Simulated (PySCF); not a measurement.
C2H7F3OSi2

```csv
atom,x (Å),y (Å),z (Å)
F,2.9597,0.1743,1.5287
C,2.6060,0.4155,0.2523
F,2.3820,1.7408,0.1699
F,3.7171,0.1863,-0.4823
Si,1.1358,-0.6660,-0.3824
O,-0.0394,-0.1498,0.5674
C,-1.4088,-0.5032,0.6271
Si,-2.4628,0.6093,-0.5215
H,1.5139,-2.0613,-0.1735
H,0.9750,-0.3550,-1.8008
H,-1.7123,-0.3818,1.6698
H,-1.5228,-1.5604,0.3745
H,-3.8434,0.1453,-0.3782
H,-2.3102,1.9963,-0.0957
H,-1.9942,0.4178,-1.8943
```

Geometry: GFN2-xTB.

All numbers below come from PBE0/pcSseg-1, SCF density, gas phase, non-relativistic (PySCF 2.14.0).

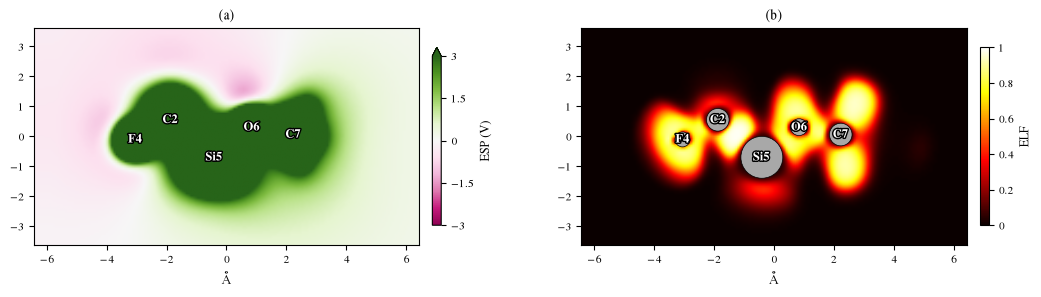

Figure 1. (a) molecular electrostatic potential; (b) ELF on the plane of atoms Si5, O6 and C7. Grey discs cover the atomic cores in the ELF map.

> Describe what can be read from this map.

- Atoms in the plane: C, F, Si and O.
- C–F (1.35 Å): the ELF peaks at about 0.85 between the atoms; a polar covalent bond.
- C–O (1.42 Å): the ELF peaks at about 0.85 between the atoms (a polar covalent bond).
- Si–O (1.60 Å): the ELF peaks at about 0.85 between the atoms: a short, strongly polar bond.
- C–Si (1.93 Å): the ELF peaks at about 1 between the atoms; a covalent bond.
- The ELF also peaks beside F4 and O6, away from the bonds: lone-pair regions.
- In this plane, outside the dense part of the molecule, the potential is most negative (−1.3 V) near O6.

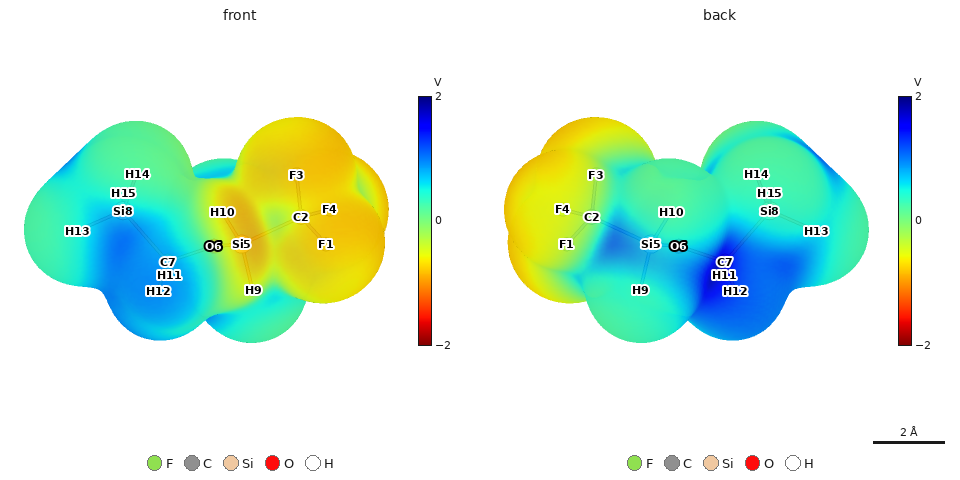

Figure 2. The electrostatic potential painted on the density surface at 0.001 e/bohr³, seen from the front and from behind; red is negative and blue positive.

> Describe the electrostatic potential map.

The most negative region (about −0.9 V) lies over F3 and O6, the most positive (about +1.7 V) over Si5.

A run of the PBE0/pcSseg-1 NMR shielding calculation behind this (15 atoms in its input) took 47 s on one thread of Intel Xeon Platinum 8259CL, with a peak memory of 0.82 GiB. The host was shared with other jobs, which can slow a run.
